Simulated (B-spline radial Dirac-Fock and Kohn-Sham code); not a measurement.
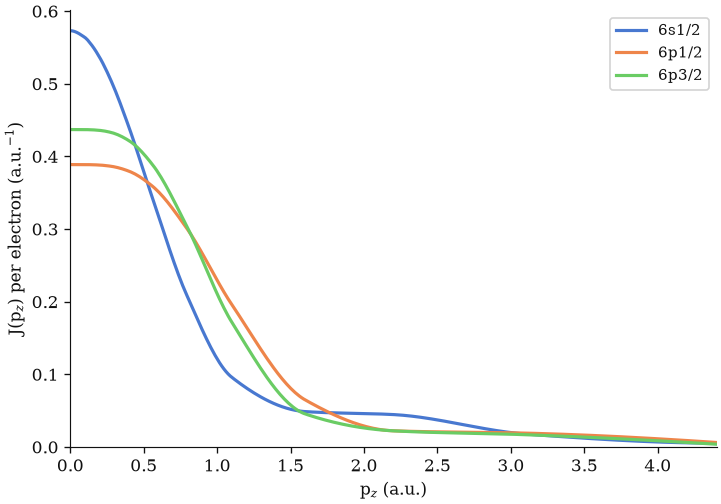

Compton profiles of the subshells 6s1/2, 6p1/2 and 6p3/2, per electron. The figure is for protactinium in charge state +3 (Pa³⁺), configuration [Rn] 5f2. Level of theory: the impulse approximation on Dirac–Fock orbitals (average of configuration); calculated with a B-spline radial atomic code. Open shells are averaged over j.

Which of the subshells shown has the highest J(0), and what does that say?

Answer. 6s1/2, J(0) = 0.573 a.u.⁻¹. J(0) is half the mean of 1/p, so of those shown it has the most weight at low momentum.

Which of them has the largest mean momentum?

Answer. 6p1/2, ⟨p⟩ = 2.19 a.u.
